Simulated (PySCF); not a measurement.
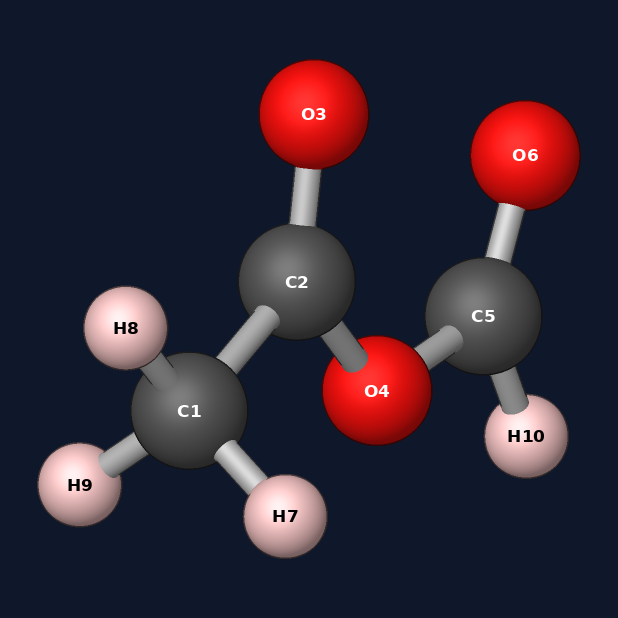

The questions are on isotropic NMR shieldings of the O atoms. Geometry: an end point of a reaction path computed with GFN2-xTB. Method: GIAO PBE0/pcSseg-1 NMR shielding, non-relativistic, gas phase (PySCF 2.14.0).

Give the isotropic NMR shieldings of the O atoms atom by atom.

```csv
atom,σ (ppm)
O3,−171.7
O4,22.0
O6,−157.3
```

Run time: the PBE0/pcSseg-1 NMR shielding run behind this (10 atoms in its input) took 6.2 s (wall time) on one thread of AMD EPYC 9R14, with a peak memory of 0.54 GiB. The host was shared with other jobs, which can slow a run.
